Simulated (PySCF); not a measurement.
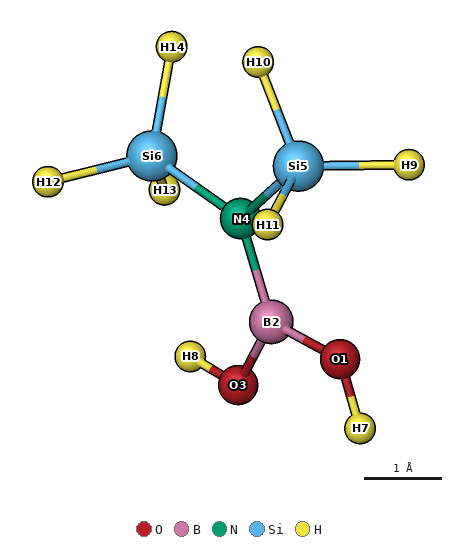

Figure 1. The input geometry (ball-and-stick view, seen at a tilt; atoms are numbered from 1 in the order of the input).

## Spin–spin coupling calculation of BSi2NH8O2

System: BSi2NH8O2, SMILES OB(O)N([SiH3])[SiH3].
Method: X3LYP/aug-pcSseg-1 indirect spin-spin coupling, non-relativistic, gas phase (PySCF 2.14.0).

The geometry comes from this level: GFN2-xTB. It belongs to a series of runs on one base structure; here: X3LYP/aug-pcSseg-1; aux def2-universal-jkfit; level_shift 0.2. Figures and captions count atoms from 1; the log counts them from 0 in places.

Input file:
```
{"job": {"kind": "j", "xc": "X3LYP", "basis": "aug-pcSseg-1", "scf": {"aux": "def2-universal-jkfit", "level_shift": 0.2}}, "charge": 0, "multiplicity": 1}
O     -1.637803     1.439528     0.239099
B     -0.306488     1.195855     0.089490
O      0.544272     2.260139     0.089974
N      0.054670    -0.178798    -0.048469
Si    -1.348016    -1.232871     0.063488
Si     1.691472    -0.727564    -0.214804
H     -1.865543     2.365603     0.328453
H      1.469968     2.056455    -0.021128
H     -2.263895    -0.928615    -1.033847
H     -0.800469    -2.584956    -0.079385
H     -1.970394    -1.071729     1.376528
H      2.323799    -0.827130     1.109384
H      2.442883     0.249680    -1.022246
H      1.664867    -2.016069    -0.898702
```

The first line tells a small driver script what to run in PySCF; the rest is the geometry in Å.

Hardware: 1 CPU thread, shared host.

Launched with:
```bash
OMP_NUM_THREADS=1 python <driver script> task.json out
```

What the program printed:
```
final grid: 111448 points
cycle   1  E = -813.6921666671  dE =  6.451e-01  |g| = 9.676e-01  |ddm| = 5.331e+00
cycle   2  E = -813.7107037825  dE = -1.854e-02  |g| = 1.002e+00  |ddm| = 2.646e+00
cycle   3  E = -813.8701588349  dE = -1.595e-01  |g| = 1.573e-01  |ddm| = 8.028e-01
cycle   4  E = -813.8752460930  dE = -5.087e-03  |g| = 3.092e-02  |ddm| = 3.313e-01
cycle   5  E = -813.8754252097  dE = -1.791e-04  |g| = 1.328e-02  |ddm| = 7.773e-02
cycle   6  E = -813.8754562265  dE = -3.102e-05  |g| = 3.794e-03  |ddm| = 2.392e-02
cycle   7  E = -813.8754588720  dE = -2.645e-06  |g| = 8.409e-04  |ddm| = 9.001e-03
cycle   8  E = -813.8754590539  dE = -1.819e-07  |g| = 1.425e-04  |ddm| = 3.193e-03
cycle   9  E = -813.8754590667  dE = -1.278e-08  |g| = 5.459e-05  |ddm| = 9.286e-04
cycle  10  E = -813.8754590685  dE = -1.767e-09  |g| = 2.417e-05  |ddm| = 2.359e-04
cycle  11  E = -813.8754590688  dE = -2.783e-10  |g| = 1.208e-05  |ddm| = 8.118e-05
level shift removed, Fock matrix diagonalised once more
converged SCF energy = -813.8754590688

Indirect spin-spin couplings (Hz)
  i      j    bonds     total        FC       PSO       DSO        SD
  0 O    1 B    1    -25.529   -29.545     4.365    -0.188    -0.162
  0 O    3 N    2      6.235     6.439    -0.314     0.012     0.099
  0 O    4 Si   3      4.902     4.416     0.331     0.025     0.131
  0 O    5 Si   3      3.253     3.018     0.200    -0.030     0.065
  0 O    6 H    1    -96.872   -84.484   -11.970    -0.418         -
  0 O    7 H    3     -1.341    -1.620    -0.144     0.423         -
  0 O    8 H    4     -2.777    -2.715     0.087    -0.150         -
  0 O    9 H    4     -3.457    -3.570    -0.113     0.226         -
  0 O   10 H    4     -2.663    -2.603     0.085    -0.144         -
  0 O   11 H    4     -0.238    -0.274    -0.086     0.122         -
  0 O   13 H    4     -0.583    -0.627    -0.113     0.157         -
  1 B    2 O    1    -24.310   -28.370     4.370    -0.181    -0.130
  1 B    3 N    1    -34.686   -36.297     1.922    -0.199    -0.112
  1 B    4 Si   2     -0.426    -0.456     0.025    -0.030     0.035
  1 B    5 Si   2     -2.937    -2.948    -0.029    -0.010     0.050
  1 B    6 H    2      1.392     2.405    -0.222    -0.732    -0.059
  1 B    7 H    2      3.036     4.005    -0.212    -0.713    -0.044
  1 B    8 H    3     -0.115    -0.012    -0.152     0.060    -0.012
  1 B    9 H    3      2.420     2.629     0.285    -0.496     0.003
  1 B   10 H    3     -0.078     0.012    -0.154     0.074    -0.010
  1 B   11 H    3     -0.065     0.029    -0.018    -0.068    -0.008
  1 B   12 H    3      0.540     0.613    -0.218     0.160    -0.015
  1 B   13 H    3      3.452     3.601     0.275    -0.432     0.008
  2 O    3 N    2     -0.762    -0.073    -0.766     0.003     0.075
  2 O    4 Si   3      0.032    -0.098     0.147    -0.031     0.015
  2 O    5 Si   3     -0.011     0.112    -0.117    -0.001    -0.005
  2 O    6 H    3     -0.423    -0.690     0.332    -0.065         -
  2 O    7 H    1    -98.313   -85.765   -12.131    -0.417         -
  2 O    8 H    4     -0.206    -0.256    -0.073     0.123         -
  2 O   11 H    4      0.176     0.144    -0.002     0.033         -
  2 O   12 H    4     -0.688    -0.695     0.100    -0.093         -
  3 N    4 Si   1     13.421    14.815    -1.995     0.056     0.546
  3 N    5 Si   1     18.268    20.137    -2.373     0.054     0.450
  3 N    6 H    3     -3.289    -3.389    -0.170     0.254     0.017
  3 N    7 H    3     -0.267    -0.444     0.189    -0.067     0.055
  3 N    8 H    2     -2.604    -2.645    -0.003     0.037     0.007
  3 N    9 H    2     -3.859    -3.902     0.030     0.003     0.010
  3 N   10 H    2     -2.399    -2.441    -0.006     0.039     0.008
  3 N   11 H    2     -3.499    -3.546    -0.005     0.045     0.007
  3 N   12 H    2     -2.913    -2.966     0.002     0.038     0.013
  3 N   13 H    2     -3.464    -3.521     0.016     0.033     0.008
  4 Si   5 Si   2      2.751     2.976    -0.109    -0.017    -0.099
  4 Si   6 H    4     -0.576    -0.641    -0.409     0.420     0.053
  4 Si   7 H    4     -0.393    -0.298    -0.250     0.253    -0.098
  4 Si   8 H    1   -213.042  -213.427     1.023    -0.281    -0.357
  4 Si   9 H    1   -173.834  -174.133     0.835    -0.278    -0.258
  4 Si  10 H    1   -210.930  -211.304     1.005    -0.281    -0.350
  4 Si  11 H    3      0.162     0.036    -0.033     0.141     0.018
  4 Si  12 H    3     -6.167    -6.269    -0.133     0.273    -0.039
  4 Si  13 H    3     -3.610    -3.722     0.084    -0.039     0.067
  5 Si   6 H    4     -1.615    -1.631    -0.288     0.320    -0.016
  5 Si   7 H    4      0.775     0.715     0.240    -0.305     0.125
  5 Si   8 H    3     -2.075    -2.182    -0.106     0.222    -0.009
  5 Si   9 H    3     -3.976    -4.052     0.098    -0.082     0.061
  5 Si  10 H    3     -1.841    -1.938    -0.100     0.207    -0.010
  5 Si  11 H    1   -195.978  -196.328     0.901    -0.250    -0.301
  5 Si  12 H    1   -177.414  -177.704     0.787    -0.271    -0.227
  5 Si  13 H    1   -205.195  -205.494     0.890    -0.255    -0.336
  6 H    7 H    4     -0.308     0.060     2.624    -2.992         -
  6 H    8 H    5      0.501     0.550     1.411    -1.460         -
  6 H   10 H    5      0.470     0.520     1.381    -1.431         -
  6 H   11 H    5     -0.267    -0.027     0.976    -1.215         -
  6 H   12 H    5     -0.233    -0.072     0.949    -1.110         -
  7 H    8 H    5     -0.263    -0.013     0.950    -1.201         -
  7 H    9 H    5     -0.182     0.173     0.724    -1.078         -
  7 H   10 H    5     -0.253    -0.014     0.928    -1.167         -
  7 H   11 H    5      0.152     0.053    -0.860     0.960         -
  7 H   13 H    5     -1.023    -0.257     0.344    -1.110         -
  8 H    9 H    2      7.365     8.574     0.772    -1.981         -
  8 H   10 H    2      9.538    10.854     0.807    -2.123         -
  8 H   11 H    4     -0.466     0.220     0.820    -1.506         -
  8 H   12 H    4     -0.202     0.154     0.519    -0.876         -
  8 H   13 H    4      0.358     0.605     0.239    -0.485         -
  9 H   10 H    2      7.523     8.717     0.763    -1.957         -
  9 H   12 H    4     -0.179     0.440     0.614    -1.233         -
  9 H   13 H    4      0.982     0.133    -0.960     1.809         -
 10 H   11 H    4     -0.311    -0.185     0.176    -0.302         -
 10 H   12 H    4      0.758     1.372     0.826    -1.440         -
 10 H   13 H    4     -0.508     0.037     0.555    -1.101         -
 11 H   12 H    2      9.277    10.373     0.723    -1.819         -
 11 H   13 H    2      7.828     9.091     0.878    -2.141         -
 12 H   13 H    2      2.116     3.289     0.751    -1.924         -
```

Results in brief:

```json
{"quantity": "outcome", "value": "converged"}
{"quantity": "total energy", "value": "−813.875459 hartree"}
{"quantity": "HOMO", "value": "−7.55 eV"}
{"quantity": "LUMO", "value": "−0.64 eV"}
{"quantity": "dipole moment", "value": "0.99 D"}
{"quantity": "wall time", "value": "57 s"}
{"quantity": "peak memory", "value": "0.96 GiB"}
```

Notes:

Settings chosen away from the usual ones: X3LYP/aug-pcSseg-1; aux def2-universal-jkfit; level_shift 0.2.

Hardware used: one thread of Arm Neoverse V1. The machine was shared with other jobs.
